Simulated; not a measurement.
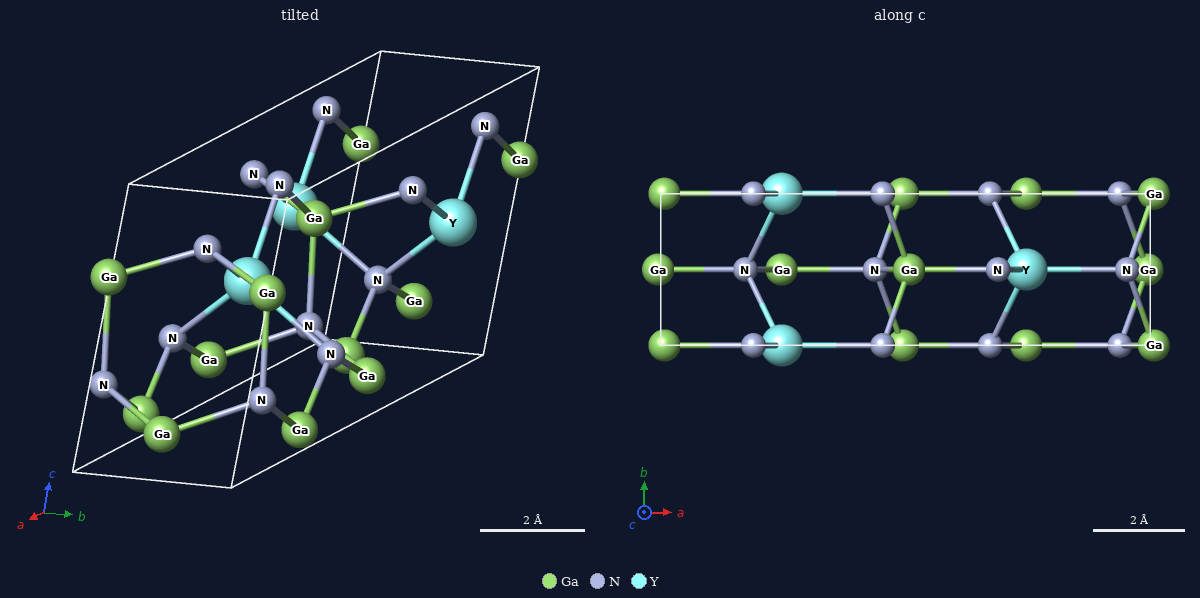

Figure: ball-and-stick view slightly off an axis and along the c axis. The wireframe shows the conventional unit cell.

YGa3N4, space group Cm (No. 8), a = 12.177 Å, b = 3.335 Å, c = 5.794 Å, α = 90.00°, β = 117.94°, γ = 90.00°. The structure was taken from a structure type filled with these elements by a generator (whether the compound takes this form wasn't checked). Earlier steps of the study may have refined or changed the cell and positions. It was run through an electronic-structure code as a DFT input.

This one geometry was computed with an electronic-structure code (DFT, plane waves, PAW) at five levels of theory: r2SCAN, PBE, PBE with spin-orbit coupling, PBE0 and HSE06. It was relaxed beforehand with r2SCAN.

> Which level gives the highest pressure at this volume, and what does that say about its equilibrium volume?

Highest: PBE (4.3 GPa) and PBE with spin-orbit coupling (4.3 GPa), which points to the largest equilibrium volume. Lowest, with the smallest volume: PBE0 (-0.5 GPa) and HSE06 (-0.4 GPa). Levels within 0.5 GPa of each other can't be told apart.

> How does the band gap change with the level of theory?

PBE with spin-orbit coupling: a gap of 1.34 eV, indirect; PBE: a gap of 1.34 eV, indirect; r2SCAN: a gap of 1.72 eV, indirect; HSE06: a gap of 2.51 eV, indirect; PBE0: a gap of 3.20 eV, indirect.

> Collect the results in a table.

| level | cutoff (eV) | k-mesh of the run's cell | gap (eV) | pressure (GPa) |
| --- | --- | --- | --- | --- |
| r2SCAN | 500 | 8×8×6 | 1.72 | 0.0 |
| PBE | 420 | 8×8×6 | 1.34 | 4.3 |
| PBE with spin-orbit coupling | 420 | 8×8×6 | 1.34 | 4.3 |
| PBE0 | 420 | 4×4×4 | 3.20 | -0.5 |
| HSE06 | 420 | 4×4×4 | 2.51 | -0.4 |

Gaps are taken on the k-mesh, the band path or extra points of each run.

Timing: 5 timed runs behind this (inputs of 8 atoms) took 20 s to 2.5 min of wall time each (median 2.4 min), on 4 threads of Arm Neoverse V1. Of these: PBE band structure, 20 s; r2SCAN single point, 30 s; PBE0 single point, 2.4 min; HSE06 single point, 2.5 min. Launch command: `dft run input.yaml --threads 4 --pin off --max-ram 6451MiB --backend cpu --events-out ev --progress --plain --runs-dir out`. Each time covers all that its run computed. The hosts were shared, so the times are rough. The program was a development build.
